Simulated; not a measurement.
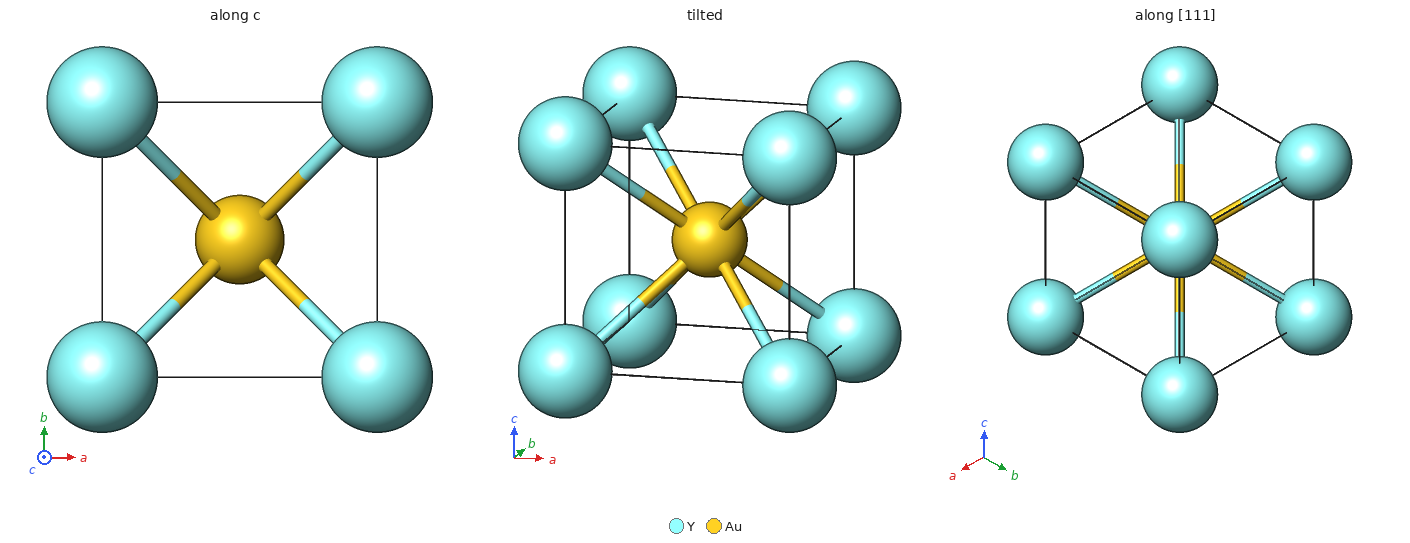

The figure gives a ball-and-stick picture of the atoms, viewed along the c axis, slightly off an axis and along [111]. The lines enclose the conventional unit cell; boundary atoms appear with their images.

Bond cut-offs: Au–Y up to 3.41 Å (cut-off distances).

Q: What ratio of elements does the structure have?

A: YAu. The cell holds 1 Y, 1 Au, counting shared atoms by their share.

Q: State the lattice type.

A: Primitive cubic.

Q: Which known structure type is this?

A: Caesium chloride (CsCl, B2) type.

Q: Describe the environment of the Au atoms.

A: Eight Y in a cubic arrangement.

The model was built from a structure type known for this compound. Earlier steps of the study may have refined or changed the cell and positions. An electronic-structure calculation with the program was run on it.

The PBEsol single point with spin-orbit coupling behind this (2 atoms in its input) took 37 s (wall time) on 4 threads of Intel Xeon at 2.5 GHz (Skylake/Cascade Lake), with a peak memory of 0.72 GiB. The host was shared with other jobs. The program was a development build.
